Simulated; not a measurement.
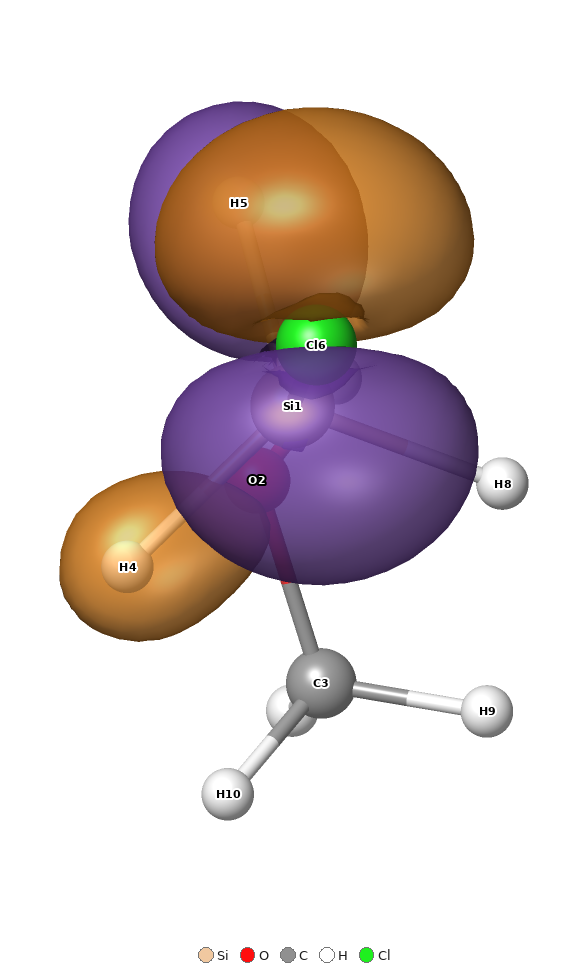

*ClH₃Si···CH₄O. The HOMO−1 at ±0.15 Å⁻³ᐟ² (orange and purple are the two phases), seen at an oblique angle.*

The product side of a reaction path; geometry: PBE0-D4/def2-TZVP.

Level of theory: RKS PBE0-D4/def2-TZVPP.

```json
{"atom": "Si", "x (Å)": "-0.2630", "y (Å)": "0.6129", "z (Å)": "1.5627"}
{"atom": "O", "x (Å)": "-0.4003", "y (Å)": "0.2507", "z (Å)": "-1.0118"}
{"atom": "C", "x (Å)": "0.3031", "y (Å)": "-0.8838", "z (Å)": "-1.4824"}
{"atom": "H", "x (Å)": "-1.0424", "y (Å)": "-0.6277", "z (Å)": "1.3797"}
{"atom": "H", "x (Å)": "-0.9178", "y (Å)": "1.8251", "z (Å)": "1.0291"}
{"atom": "Cl", "x (Å)": "-0.1840", "y (Å)": "0.9072", "z (Å)": "3.6219"}
{"atom": "H", "x (Å)": "-0.0755", "y (Å)": "1.0319", "z (Å)": "-1.4665"}
{"atom": "H", "x (Å)": "1.1514", "y (Å)": "0.4792", "z (Å)": "1.1489"}
{"atom": "H", "x (Å)": "1.3760", "y (Å)": "-0.8158", "z (Å)": "-1.2725"}
{"atom": "H", "x (Å)": "-0.0995", "y (Å)": "-1.7470", "z (Å)": "-0.9529"}
{"atom": "H", "x (Å)": "0.1520", "y (Å)": "-1.0325", "z (Å)": "-2.5560"}
```

Question: Where does this orbital lie, and at what energy?

Answer: By Hirshfeld shares it lies mainly on Cl6 (about 70 %), Si1 (about 15 %) and H5 (about 10 %); largely a lone pair of Cl6. Its energy is −8.41 eV.

Cost: the PBE0-D4/def2-TZVPP run behind this (11 atoms in its input) took 7.5 s of wall time on 4 threads of Intel Xeon at 2.5 GHz. The command was `dft run in.yaml --threads 4 --pin off --events-out ev --progress --plain --max-ram 9574MiB`. The host was shared, so the time is rough. The program was a development build.
